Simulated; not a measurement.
**C8H17AsCuNO (Cu(acnac)(AsMe3)): density, localisation and related maps**

```xyz
29

Cu   -0.6335    0.1879    0.0479
O     1.3813    0.1430   -0.0566
C     2.0515    1.2327   -0.0767
C     3.5616    1.0682   -0.1483
C     1.5208    2.5462   -0.0358
C     0.1531    2.9271    0.0281
C    -0.1625    4.4120    0.0181
N    -0.8695    2.0735    0.0736
H     4.1102    2.0296   -0.1604
H     3.9069    0.4646    0.7178
H     3.8254    0.4892   -1.0589
H     2.2490    3.3690   -0.0602
H     0.7320    5.0335    0.2098
H    -0.9286    4.6560    0.7834
H    -0.5778    4.7100   -0.9685
H    -1.7718    2.5599    0.1190
As   -1.2721   -1.9794    0.0522
C    -2.3145   -2.7156   -1.4450
C     0.2988   -3.1597    0.0047
C    -2.2504   -2.7572    1.5715
H    -2.4338   -3.8125   -1.3429
H    -1.7907   -2.4870   -2.3931
H    -3.3108   -2.2336   -1.4681
H     0.9081   -2.8845   -0.8771
H     0.9084   -2.9605    0.9066
H     0.0148   -4.2296   -0.0383
H    -1.6880   -2.5526    2.5029
H    -3.2456   -2.2786    1.6486
H    -2.3723   -3.8514    1.4456
```

Geometry: PBE-D4/def2-SVP.

All numbers below come from RKS PBE0-D4/def2-TZVP.

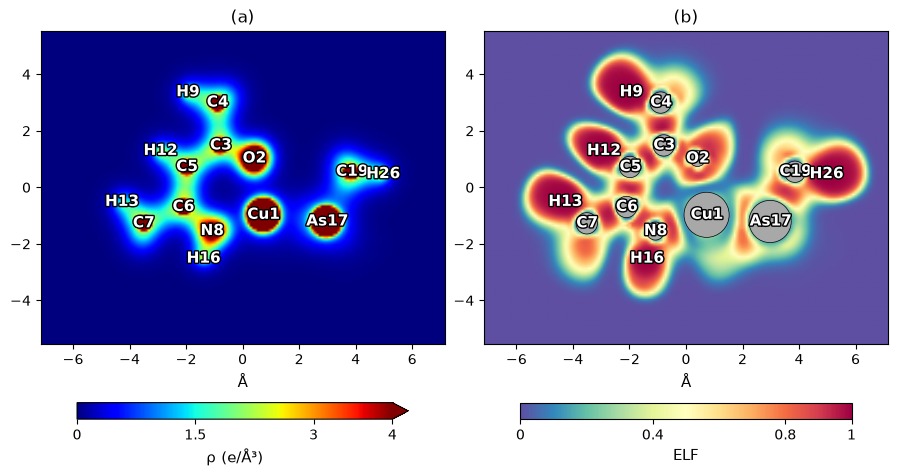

Figure 1. (a) electron density; (b) electron localisation function on the plane of atoms C4, C3 and C5. Grey discs cover the atomic cores in the ELF map.

> What does the map show?

- Atoms in the plane: Cu, O, C, N, H and As.
- C–O (1.28 Å): ρ is about 2.8 e/Å³ halfway; the ELF peaks at about 0.85 between the atoms: a polar covalent bond.
- C–N (1.33 Å): ρ at the midpoint is about 2.5 e/Å³; the ELF peaks at about 0.90 between the atoms: localised, covalent bonding.
- C–C (1.42 Å): the density is about 2.1 e/Å³ at the midpoint; the ELF peaks at about 0.95 between the atoms; localised, covalent bonding.
- Cu–N (1.90 Å): the density is about 0.74 e/Å³ at the midpoint; the ELF peaks at about 0.90 in the valence shell of N, 0.6 Å from its nucleus, and is about 0.20 at the midpoint.
- C–As (1.97 Å): ρ is about 0.94 e/Å³ halfway; the ELF peaks at about 0.90 between the atoms; a covalent bond.

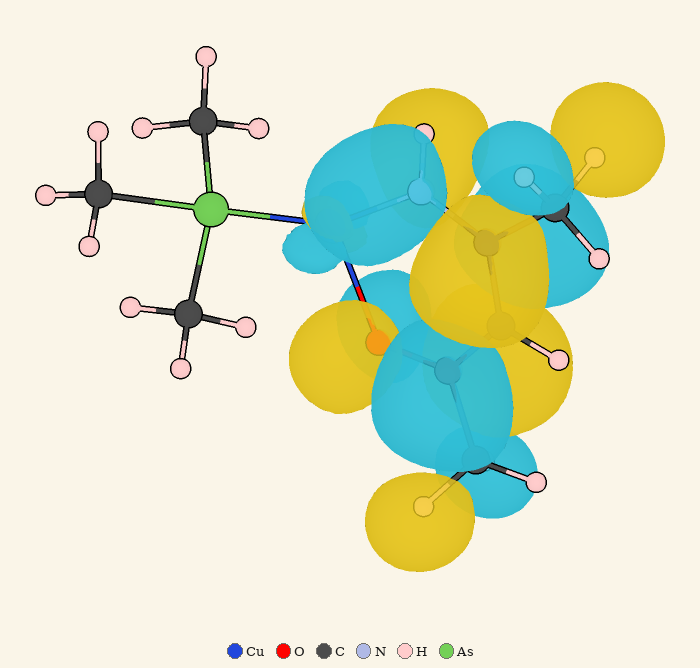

Figure 2. One frontier orbital at ±0.05 Å⁻³ᐟ² (yellow and cyan are the two phases), seen at a tilt.

> Which orbital is it: HOMO or LUMO?

The LUMO, at −0.30 eV. It lies mainly on C6 (about 20 %), C3 (about 20 %), N8 (about 15 %), O2 (about 10 %) and C5 (about 5 %).

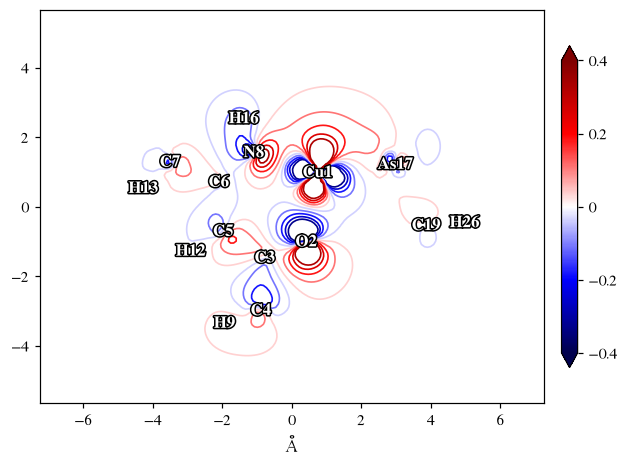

Figure 3. The HOMO on the plane of atoms O2, C3 and C5 (values in Å⁻³ᐟ²; the overall sign is arbitrary).

> Describe this orbital and give its energy.

Its weight (Hirshfeld) is mainly on Cu1 (about 60 %), O2 (about 15 %) and N8 (about 5 %). Its energy is −5.31 eV.

The PBE0-D4/def2-TZVP single point behind this (29 atoms in its input) needed 39 s of wall time on 4 threads of Arm Neoverse V2. Command: `dft run in.yaml --threads 4 --pin off --events-out ev --progress --plain --max-ram 6963MiB`. The host was shared, so the time is rough. The program was a development build.
